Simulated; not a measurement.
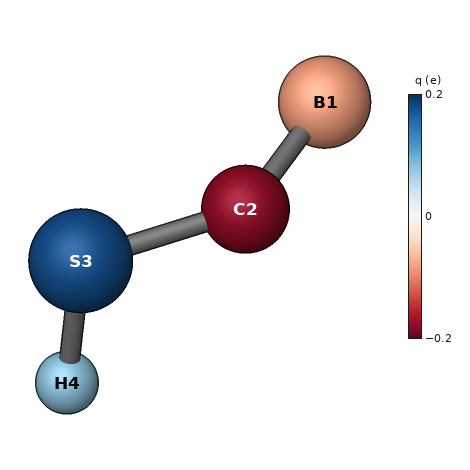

Atoms are coloured by their Mulliken charges. Computed geometry: PBE-D4/def2-SVP optimisation. No frequency run is at hand to confirm it as a minimum. Method: RKS PBE-D4/def2-SVP.

List the Mulliken charges.

```json
{"atom": "B1", "value (e)": "−0.08"}
{"atom": "C2", "value (e)": "−0.18"}
{"atom": "S3", "value (e)": "0.18"}
{"atom": "H4", "value (e)": "0.08"}
```

Mulliken values depend strongly on the basis set and can even reverse the polarity of a bond.

Cost: the run behind this (4 atoms in its input) needed 25 s (wall time) on 2 threads of Arm Neoverse V2. The host was shared, and the program was a development build.
